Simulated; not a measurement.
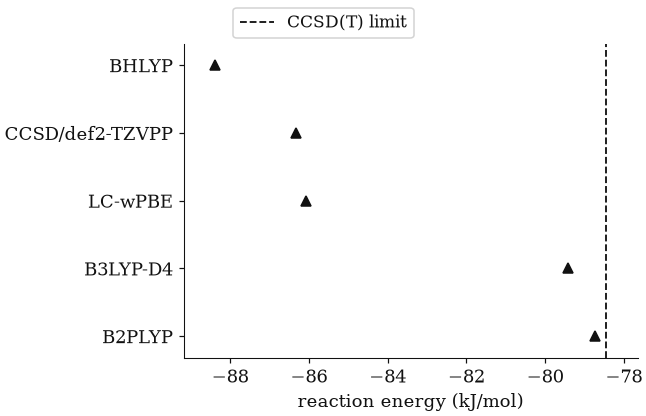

Electronic reaction energy of SbNH₄S ([NH2][SbH][SH]) + SiH₂OF₂ (O[SiH](F)F) → SbH₃S ([SH][SbH2]) + SiNH₃OF₂ (N[Si](O)(F)F) (SMILES in brackets) at several levels (functionals in def2-TZVPP unless a basis is named), isolated molecules at PBE0-D4 triple-zeta geometries, minima by their frequencies, no zero-point or thermal terms. The line is frozen-core CCSD(T) at the basis limit (MP2 extrapolated from triple and quadruple zeta, plus CCSD(T) less MP2 in a smaller set). B2PLYP holds a correlation term that converges slowly with the basis, so part of the distance to the limit is basis error. No dispersion term is added to BHLYP, LC-wPBE and B2PLYP. The distance of CCSD/def2-TZVPP to the limit includes basis error. Core potentials past Kr. The limit lies 4.5 kJ/mol from CCSD(T)/def2-TZVPP, so the line itself is uncertain by a part of that.

What do zero-point energy and temperature add?

Answer. Zero-point change −1.7 kJ/mol; at 298.15 K and 1 bar the CCSD(T) limit plus thermal terms gives an enthalpy of reaction of −80.2 and a free energy of −77.9 kJ/mol (harmonic PBE0-D4 modes, ideal gas).

Which level comes closest to the line (CCSD(T) limit), and which misses most?

Answer. Closest B2PLYP (−78.7 kJ/mol), against −78.4 kJ/mol; farthest BHLYP (−88.4 kJ/mol).

Caveats: outer-core shells are correlated without core-valence functions, which makes the correlated values less sure; spin-orbit coupling is left out, and with Sb it can shift these values.
